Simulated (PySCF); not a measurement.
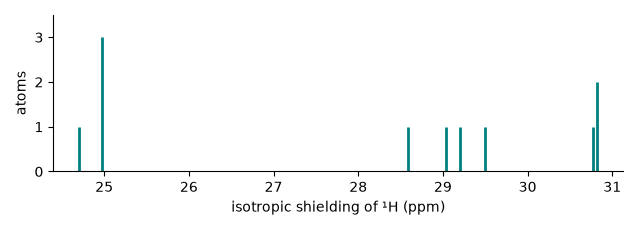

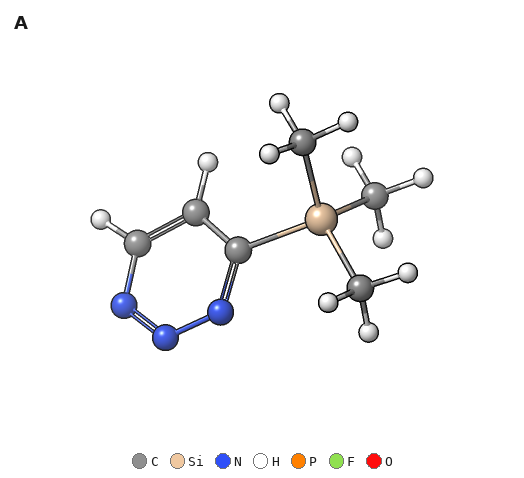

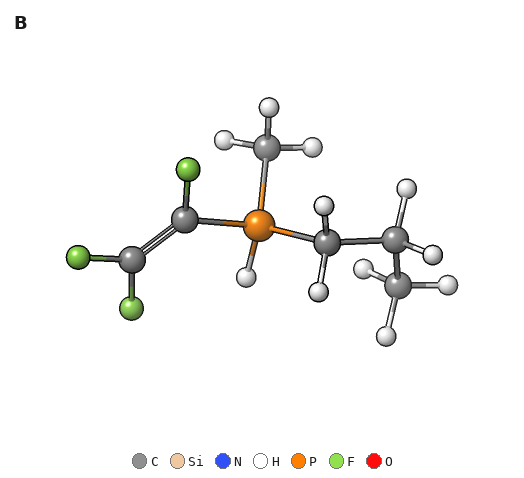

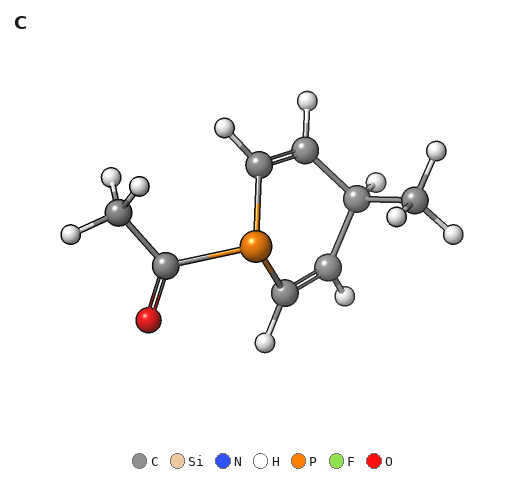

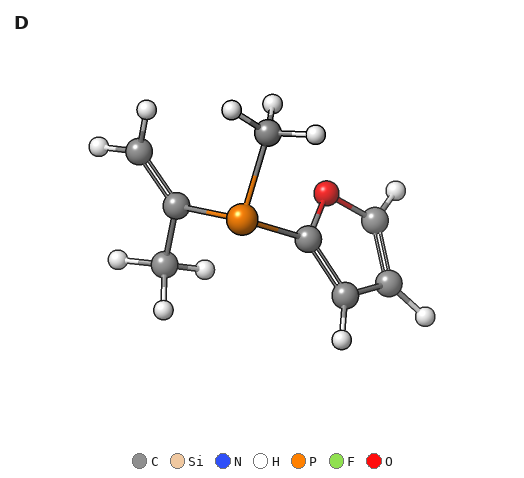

The sticks are computed shieldings of one of the molecules, for one fixed geometry (GFN2-xTB) with near-equal lines merged to their mean. Low shielding means a high chemical shift. Method: GIAO PBE0/pcSseg-1 NMR shielding, non-relativistic, gas phase (PySCF 2.14.0).

**Match the spectrum to a structure.**

C, `CC(=O)P1C=CC(C)C=C1`. Its 11 H atoms give lines at 24.70, 24.98 (3 atoms), 28.59, 29.03, 29.20, 29.50, 30.77, 30.82 (2 atoms) ppm.

The geometry is semi-empirical. Around P, Si such bond lengths and angles can be off by a tenth of an ångström or more and by several degrees, and values that hang on the shape move with them.

Time and hardware: 4 timed runs behind this (PBE0/pcSseg-1 NMR shielding; inputs of 21 atoms) took 2.2 to 2.8 min of wall time each, on one thread (processor not recorded).
